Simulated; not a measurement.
**Rb2PdAuC6N6: what a guessed cell relaxes into**

The task: take a trial cell of Rb2PdAuC6N6 to zero force and stress.

Computed with an electronic-structure code (DFT PBE, scalar-relativistic, plane waves, PAW, unless a step's input says otherwise).

## 1. The system as given

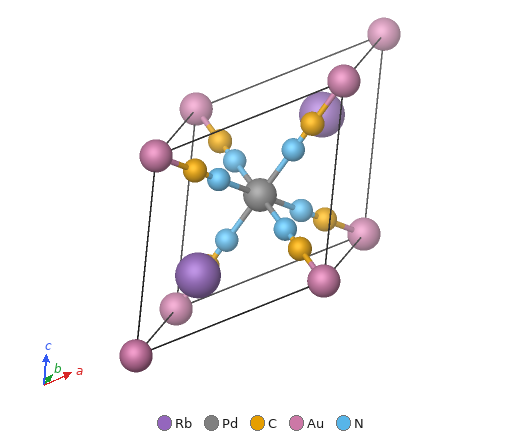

Start, viewed slightly off an axis; rubidium purple, palladium grey, carbon amber, gold pink, nitrogen blue. Atoms on the faces are drawn again on the opposite ones.

Coordinates:

```
Rb Pd C Au N
1.0
     0.00000    5.11700    5.11700
     5.11700    0.00000    5.11700
     5.11700    5.11700    0.00000
Rb Pd C Au N
2 1 6 1 6
Direct
  0.25000 0.25000 0.25000
  0.75000 0.75000 0.75000
  0.50000 0.50000 0.50000
  0.81268 0.18732 0.18732
  0.18732 0.81268 0.18732
  0.18732 0.18732 0.81268
  0.18732 0.81268 0.81268
  0.81268 0.18732 0.81268
  0.81268 0.81268 0.18732
  0.00000 0.00000 0.00000
  0.69836 0.30164 0.30164
  0.30164 0.69836 0.30164
  0.30164 0.30164 0.69836
  0.30164 0.69836 0.69836
  0.69836 0.30164 0.69836
  0.69836 0.69836 0.30164
```

The cell is invented: cyanide-bridged rock-salt net of two metals, 2 guest cations a cell (Fm-3m, No. 225). Its size is a rough estimate.

## 2. A first look at the guess

input.yaml

```yaml
crystal:
  lattice:
    - [0.0, 5.117, 5.117]
    - [5.117, 0.0, 5.117]
    - [5.117, 5.117, 0.0]
  atoms:
    - { symbol: Rb, position: [0.25, 0.25, 0.25] }
    - { symbol: Rb, position: [0.75, 0.75, 0.75] }
    - { symbol: Pd, position: [0.5, 0.5, 0.5] }
    - { symbol: C, position: [0.81268321, 0.18731679, 0.18731679] }
    - { symbol: C, position: [0.18731679, 0.81268321, 0.18731679] }
    - { symbol: C, position: [0.18731679, 0.18731679, 0.81268321] }
    - { symbol: C, position: [0.18731679, 0.81268321, 0.81268321] }
    - { symbol: C, position: [0.81268321, 0.18731679, 0.81268321] }
    - { symbol: C, position: [0.81268321, 0.81268321, 0.18731679] }
    - { symbol: Au, position: [0.0, 0.0, 0.0] }
    - { symbol: "N", position: [0.69835841, 0.30164159, 0.30164159] }
    - { symbol: "N", position: [0.30164159, 0.69835841, 0.30164159] }
    - { symbol: "N", position: [0.30164159, 0.30164159, 0.69835841] }
    - { symbol: "N", position: [0.30164159, 0.69835841, 0.69835841] }
    - { symbol: "N", position: [0.69835841, 0.30164159, 0.69835841] }
    - { symbol: "N", position: [0.69835841, 0.69835841, 0.30164159] }
basis:
  ecutwfc: 420
kpoints:
  mp_grid: { grid: [4, 4, 4] }
hamiltonian:
  xc: pbe
scf:
  occupations: { method: gaussian, width: 0.1 }
  lower_state_search: "off"
output:
  forces: true
  stress: true
  eigenvalues: true
```

Run with:

```
dft run input.yaml --threads 1 --pin off --max-ram 2560MiB --backend cpu --events-out ev --progress --plain --runs-dir out
```

What it wrote, cut to the lines that bear on the results:

```text
Warning: RAYON_NUM_THREADS=1 ignored (pool sized by the plan → 1); use --threads N
[...]
Pseudopotentials: kind: paw
Pseudopotential: Rb, paw, valence charge 9, recommended cutoff 420 eV (normal), Rb.paw
Pseudopotential: Pd, paw, valence charge 18, recommended cutoff 420 eV (normal), Pd.paw
Pseudopotential: C, paw, valence charge 4, recommended cutoff 420 eV (normal), C.paw
Pseudopotential: Au, paw, valence charge 19, recommended cutoff 420 eV (normal), Au.paw
Pseudopotential: N, paw, valence charge 5, recommended cutoff 420 eV (normal), N.paw
Functional definition: PBE
[...]
Crystal: 16 atoms, lattice volume = 267.964 Å³
[...]
Entropy (-TS):   -0.040477 eV (-2.530 meV/atom)
Fermi energy:    8.680819 eV
[...]
--- Forces (eV/Å), atoms counted from 1 ---
  atom   1  Rb    -0.00000000    -0.00000000     0.00000000
  atom   2  Rb    -0.00000000    -0.00000000     0.00000000
  atom   3  Pd     0.00000000    -0.00000000     0.00000000
  atom   4  C      4.63969788    -0.00000000     0.00000000
  atom   5  C      0.00000000     4.63969788     0.00000000
  atom   6  C      0.00000000    -0.00000000     4.63969788
  atom   7  C     -4.63969788    -0.00000000    -0.00000000
  atom   8  C     -0.00000000    -4.63969788     0.00000000
[...]
--- Stress (GPa, compression-positive) ---
       25.479308      -0.000000       0.000000
       -0.000000      25.479308      -0.000000
        0.000000       0.000000      25.479308
  P = ⅓ Tr σ = 25.4793 GPa (254.793 kbar)
--- Band table (eV; the first three rows and the last of 8) ---
[...]
```

Run time: 9.6 s. Hardware: 1 thread of Intel Xeon Platinum 8488C (Sapphire Rapids), shared host; peak memory 0.66 GiB.

Read-out: pressure 25.5 GPa, largest force 4.64 eV/Å, gap on this mesh none (metal). A guess like this is first relaxed loosely on the coarse mesh.

## 3. Spin check on a coarse mesh

Changes to input.yaml since step 2:

```diff
@@ -8,3 +8,3 @@
     - { symbol: Rb, position: [0.75, 0.75, 0.75] }
-    - { symbol: Pd, position: [0.5, 0.5, 0.5] }
+    - { symbol: Pd, position: [0.5, 0.5, 0.5], spin: 1.0 }
     - { symbol: C, position: [0.81268321, 0.18731679, 0.18731679] }
@@ -15,3 +15,3 @@
     - { symbol: C, position: [0.81268321, 0.81268321, 0.18731679] }
-    - { symbol: Au, position: [0.0, 0.0, 0.0] }
+    - { symbol: Au, position: [0.0, 0.0, 0.0], spin: 1.0 }
     - { symbol: "N", position: [0.69835841, 0.30164159, 0.30164159] }
@@ -35 +35,4 @@
   eigenvalues: true
+  populations: true
+magnetization:
+  spin_polarized: true
```

Run with:

```
dft run input.yaml --threads 1 --pin off --max-ram 2560MiB --backend cpu --events-out ev --progress --plain --runs-dir out
```

What it wrote:

```text
[... 71 lines left out ...]
SCF 1 converged in 30 iterations: F = -30451.867230 eV  dr2 = 1.96e-10
SCF converged after 30 iterations
Magnetization: 0.2988 μB (54.6494 up, 54.3506 down)
Absolute magnetization: 0.4964 μB (∫|ρ↑−ρ↓|, with the PAW one-centre terms)
Spin contamination: 0.0086 ħ² per cell (⟨S²⟩ above its minimum at these occupations)
Per-site moments (μB) at R_I (Å): [(0.0027959579543067937, 1.508371935733473), (0.0027959579543068535, 1.5083719357334726), (-0.0526125871815545, 0.8373749867752499), (0.010832336068169308, 0.48262500132), (0.010832336068169333, 0.48262500132), (0.01083233606816934, 0.48262500132), (0.010832336068169288, 0.48262500131999975), (0.010832336068169302, 0.48262500131999975), (0.010832336068169319, 0.48262500131999975), (0.11433665743896593, 0.7907625119047501), (-0.0008561179586986753, 0.48262500132), (-0.0008561179586986203, 0.48262500132), (-0.0008561179586986391, 0.48262500132), (-0.0008561179586986485, 0.48262500131999975), (-0.0008561179586986581, 0.48262500131999975), (-0.0008561179586986322, 0.48262500131999975)]
Free energy (F): -30451.867230 eV
Harris-Foulkes:  -30451.867230 eV  (|F-HF|=1.27e-10)
Internal energy: -30451.831560 eV  (E = F + TS)
E sigma→0 (E₀):  -30451.849395 eV
Entropy (-TS):   -0.035670 eV (-2.229 meV/atom)
Fermi energy:    8.687778 eV
--- Per-component energies (eV) ---
  E_band       = -1203.692357
  E_kinetic    = 2825.808945
  E_local      = -12129.238322  (includes V_loc(G=0)·N_el)
  E_nonlocal   = 1099.946376
  E_hartree    = 4743.006576
  E_xc         = -1303.523218
  E_vxc        = -1570.481400  (∫ρ·V_xc dr)
  E_paw        = -20051.073690  (= ΣΔE_a)
  E_vpaw       = -915.742970  (= ΣTr[D̂ρ^β])
  E_aug_tail   = 0.002298  (compensation charges beyond the density's cutoff)
  E_ewald      = -5636.760525
  E_smearing   = -0.035670  (= −TS)
  E_closure    = -0.000000  (closes the sum)
  Σ components = -30451.867230   (vs F -30451.867230, Δ=0.00e0)
--- Forces (eV/Å), atoms counted from 1 ---
  atom   1  Rb     0.00000000     0.00000000     0.00000000
  atom   2  Rb     0.00000000     0.00000000     0.00000000
  atom   3  Pd     0.00000000    -0.00000000    -0.00000000
  atom   4  C      4.64039518     0.00000000    -0.00000000
  atom   5  C      0.00000000     4.64039518     0.00000000
  atom   6  C      0.00000000    -0.00000000     4.64039518
  atom   7  C     -4.64039518    -0.00000000    -0.00000000
  atom   8  C      0.00000000    -4.64039518     0.00000000
  atom   9  C     -0.00000000     0.00000000    -4.64039518
  atom  10  Au    -0.00000000     0.00000000    -0.00000000
  atom  11  N     -1.39509579     0.00000000     0.00000000
  atom  12  N     -0.00000000    -1.39509579     0.00000000
  atom  13  N      0.00000000    -0.00000000    -1.39509579
  atom  14  N      1.39509579    -0.00000000    -0.00000000
  atom  15  N      0.00000000     1.39509579    -0.00000000
  atom  16  N      0.00000000    -0.00000000     1.39509579
  max |Σ_I F_I| component: 2.66e-15 eV/Å
--- Stress (GPa, compression-positive) ---
       25.482622      -0.000000      -0.000000
       -0.000000      25.482622      -0.000000
        0.000000      -0.000000      25.482622
  P = ⅓ Tr σ = 25.4826 GPa (254.826 kbar)
--- Band table (eV; the first three rows and the last of 16) ---
  k-point 0 ↑: bands = ["-102.5473", "-77.3246", "-54.0705", "-54.0705", "-54.0705", "-43.1450", "-43.1450", "-43.1450", "-21.4873", "-21.4836", "-12.7479", "-12.4144", "-12.4144", "-12.4144", "-12.3730", "-12.3730", "-5.8648", "-5.6063", "-5.6063", "-5.6063", "-5.5619", "-5.5619", "-5.5619", "-5.1961", "-5.1961", "-2.1856", "-2.1856", "-2.1856", "-2.0863", "-2.0863", "-2.0863", "-2.0557", "-1.5126", "-1.5126", "0.7291", "0.7291", "0.7291", "0.9648", "0.9648", "0.9648", "1.4487", "1.4487", "1.4487", "1.5542", "1.5542", "1.5542", "2.1188", "2.1188", "2.1188", "4.6828", "4.6828", "4.6828", "7.5786", "7.5786", "8.4460", "8.8239", "8.8239", "8.8239", "9.1302", "9.1302", "9.5988", "9.5988", "9.5988", "9.7938", "9.7938", "9.7938", "10.8343", "11.1135", "11.1135", "11.7631", "11.7631", "11.7631"]
  k-point 1 ↑: bands = ["-102.5473", "-77.3246", "-54.0705", "-54.0705", "-54.0705", "-43.1450", "-43.1450", "-43.1450", "-21.4867", "-21.4841", "-12.7045", "-12.4680", "-12.4089", "-12.4089", "-12.3795", "-12.3795", "-5.8089", "-5.5950", "-5.5950", "-5.5806", "-5.5636", "-5.5636", "-5.5303", "-5.1892", "-5.1892", "-2.8050", "-2.2970", "-2.2970", "-2.1913", "-2.1681", "-2.1681", "-1.2418", "-1.1064", "-1.1064", "0.2887", "0.3261", "0.3261", "0.7542", "0.7542", "0.9979", "1.5349", "1.6147", "1.6147", "1.7269", "1.7447", "1.7447", "2.0091", "2.0926", "2.0926", "4.6427", "4.6450", "4.6450", "7.8369", "7.8369", "8.8976", "8.9542", "9.0274", "9.0274", "9.1069", "9.1069", "9.5364", "9.5364", "9.5420", "9.8983", "9.8983", "10.0050", "10.8888", "11.1821", "11.1821", "11.3741", "11.3741", "11.5496"]
  k-point 2 ↑: bands = ["-102.5473", "-77.3246", "-54.0705", "-54.0705", "-54.0705", "-43.1450", "-43.1450", "-43.1450", "-21.4854", "-21.4854", "-12.6079", "-12.5748", "-12.3957", "-12.3957", "-12.3935", "-12.3935", "-5.7580", "-5.5747", "-5.5747", "-5.5743", "-5.5743", "-5.5501", "-5.4894", "-5.1821", "-5.1821", "-3.1280", "-2.4236", "-2.4236", "-2.1961", "-2.1528", "-2.1528", "-0.6262", "-0.4672", "-0.4672", "-0.3224", "-0.3224", "-0.2221", "0.5831", "0.5831", "0.9142", "1.7302", "1.7739", "1.7739", "1.7907", "1.8846", "1.9281", "1.9281", "1.9727", "1.9727", "4.5995", "4.6035", "4.6035", "8.4128", "8.4128", "8.5906", "8.5906", "9.1685", "9.3904", "9.3904", "9.3979", "9.5324", "9.5324", "9.8251", "10.0453", "10.0453", "10.1957", "10.2993", "10.8832", "10.8832", "11.2532", "11.6302", "11.6302"]
  k-point 7 ↓: bands = ["-102.4545", "-77.3746", "-53.9642", "-53.9642", "-53.9642", "-43.1955", "-43.1955", "-43.1955", "-21.4841", "-21.4841", "-12.5833", "-12.5457", "-12.4058", "-12.4058", "-12.3728", "-12.3719", "-5.7558", "-5.5728", "-5.5638", "-5.5638", "-5.5414", "-5.5391", "-5.4825", "-5.1535", "-5.0865", "-2.7891", "-2.1386", "-2.1386", "-2.0858", "-1.9136", "-1.9136", "-1.8956", "-1.4059", "-0.4156", "-0.3204", "0.0341", "0.0341", "0.7060", "0.7060", "0.7104", "1.4777", "1.6869", "1.6869", "1.7966", "1.9417", "1.9417", "2.2280", "2.2280", "2.2648", "4.6702", "4.6702", "4.8399", "7.9556", "7.9617", "8.9976", "9.0829", "9.1774", "9.1774", "9.3668", "9.5752", "9.6068", "9.6068", "9.8889", "9.9421", "9.9421", "10.5437", "10.5437", "11.0520", "11.1953", "11.3171", "11.3171", "11.6935"]
--- Löwdin populations: 16 sites ---
  site symbol       q [e]    m [muB]
     0     Rb      8.1701     0.0001
     1     Rb      8.1701     0.0001
     2     Pd     16.7596    -0.0500
     3      C      4.2746     0.0447
     4      C      4.2746     0.0447
     5      C      4.2746     0.0447
     6      C      4.2746     0.0447
     7      C      4.2746     0.0447
     8      C      4.2746     0.0447
     9     Au     17.4262     0.0868
    10      N      5.3210    -0.0082
    11      N      5.3210    -0.0082
    12      N      5.3210    -0.0082
    13      N      5.3210    -0.0082
    14      N      5.3210    -0.0082
    15      N      5.3210    -0.0082
  spilling = 0.008263 (of n_electrons = 109.000000)
```

Wall time 36 s (1 thread of Intel Xeon Platinum 8488C (Sapphire Rapids), shared host); peak memory 0.79 GiB.

Site by site:

```csv
atom,moment in the atom's sphere (μB),Löwdin electrons
Rb1,0.00,8.17
Rb2,0.00,8.17
Pd3,-0.05,16.76
C4,0.01,4.27
C5,0.01,4.27
C6,0.01,4.27
C7,0.01,4.27
C8,0.01,4.27
C9,0.01,4.27
Au10,0.11,17.43
N11,0.00,5.32
N12,0.00,5.32
N13,0.00,5.32
N14,0.00,5.32
N15,0.00,5.32
N16,0.00,5.32
```

The Löwdin counts miss 0.90 of the 109 electrons, which the atomic orbitals do not span, so they are no charges.

The same cell is solved with trial moments on Au and Pd. The largest site moment that stays is 0.11 μB and the cell's total 0.30 μB. The workflow keeps spin only above 0.25 μB on a site, so the next run goes without spin.

(Part 1 of 4 ends here.)
